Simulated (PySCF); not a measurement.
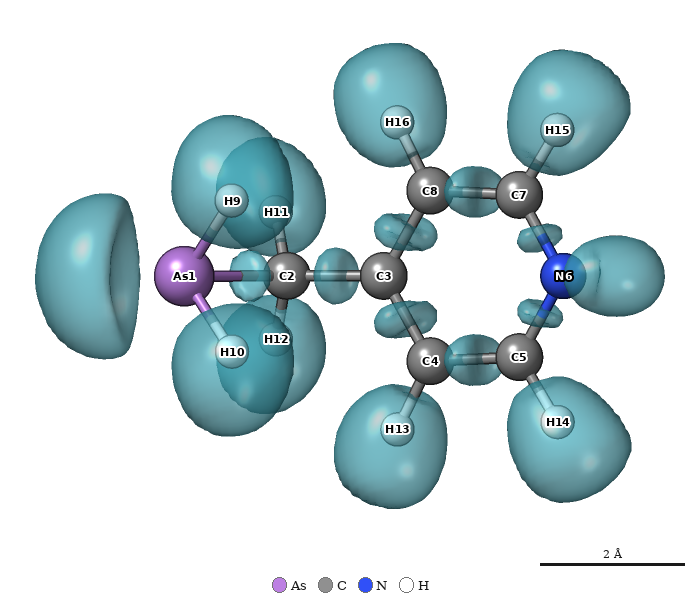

*C$_{6}$H$_{8}$AsN. Isosurface of the ELF at 0.85 (cyan), seen at a tilt. Core shells and regions of very low density are left out.*

Geometry: GFN2-xTB.

These are results of PySCF 2.14.0, wB97X-D/def2-SVPD, SCF density, gas phase, not measurements.

```xyz
16

As    2.8470   -0.1638    0.4657
C     1.4540   -0.4605   -0.9412
C     0.0976   -0.1477   -0.4315
C    -0.4312    1.1375   -0.5195
C    -1.6831    1.3861    0.0154
N    -2.4181    0.4651    0.6158
C    -1.9191   -0.7566    0.7024
C    -0.6794   -1.1142    0.2023
H     2.0621   -0.8464    1.5479
H     2.2775    1.1506    0.9145
H     1.5278   -1.5050   -1.2556
H     1.7126    0.1744   -1.7930
H     0.1309    1.9267   -1.0008
H    -2.1231    2.3740   -0.0351
H    -2.5476   -1.4830    1.2016
H    -0.3156   -2.1283    0.2993
```

Q: Identify the bonds, lone pairs and shells in this picture.

A: At this value the surface marks out one region between bonded As–C atoms (shared pairs), five regions between bonded C–C atoms (shared pairs), two regions between bonded C–N atoms (shared pairs), eight regions around hydrogen nuclei, one lobe on As, pointing away from the bonds (lone pairs) and one lobe on N, pointing away from the bonds (lone pairs).

Values along some short contacts:
C–N (1.32 Å): the ELF peaks at about 0.90 between the atoms (a covalent bond). C–C (1.38 Å): the ELF peaks at about 0.95 between the atoms: localised, covalent bonding.

Run time: the TDDFT wB97X-D/def2-SVPD run behind this (16 atoms in its input) took 2.2 min of wall time on one thread of Arm Neoverse N1, with a peak memory of 1.1 GiB. The host was shared with other jobs, which can slow a run.
